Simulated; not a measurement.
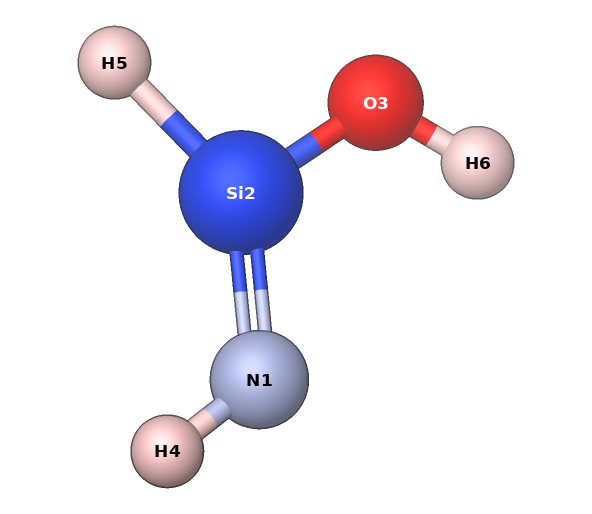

Figure made from data computed with an electronic-structure code.

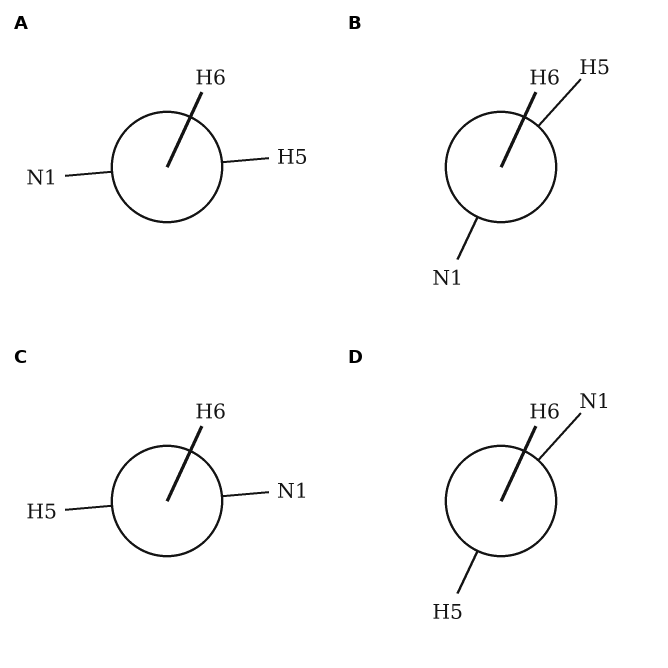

Depth is shown by fading: the farther an atom, the more it takes the colour of the background. Bonds that would overlap in a projection are set slightly apart. Geometry: moved along internal coordinates away from the minimum.

**Which Newman projection shows the view along O3–Si2, with O3 in front?**

D. The torsion angle H6–O3–Si2–N1 is 0°, synperiplanar (eclipsed).

Cost: the PBE-D4/def2-TZVPP run behind this (6 atoms in its input) took 1.6 s of wall time on 2 threads (processor not recorded). The program was a development build.
